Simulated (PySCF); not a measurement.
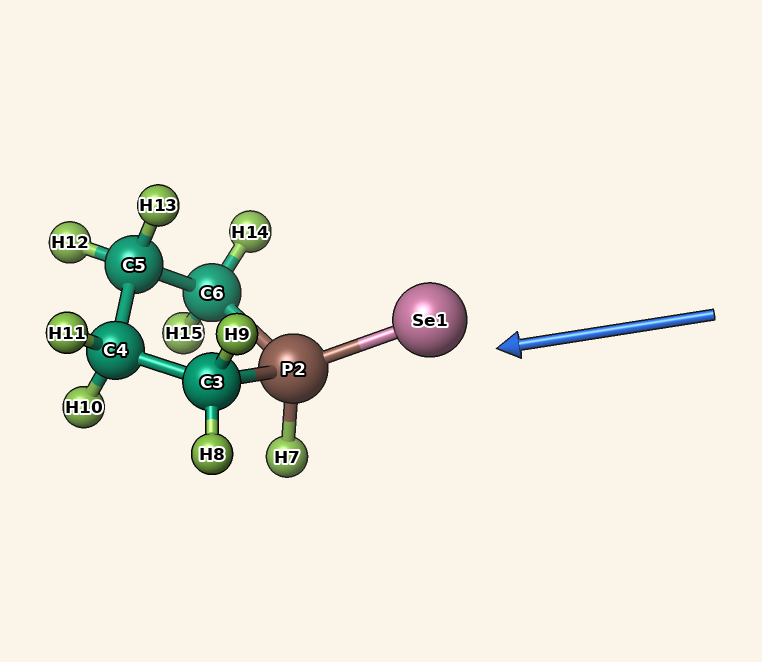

The arrow beside the molecule shows the direction of the dipole moment, from the negative to the positive end (its length means nothing). The geometry was computed by an optimisation with GFN2-xTB. No frequency run is at hand to confirm it as a minimum. Method: B3LYP/pcJ-1 (pcSseg-1 on Se), gas phase (PySCF 2.14.0).

How large is the dipole moment?

4.85 D; it points from the side of Se1 to the side of H10, H11, H12 (the outermost atoms at the two ends).

The geometry is semi-empirical. Around P, Se such bond lengths and angles can be off by a tenth of an ångström or more and by several degrees, and values that hang on the shape move with them.

Run time: the PySCF run behind this (15 atoms in its input) took 72 s (wall time) on one thread of Arm Neoverse V2, with a peak memory of 1.1 GiB. The host was shared, so the time is rough.
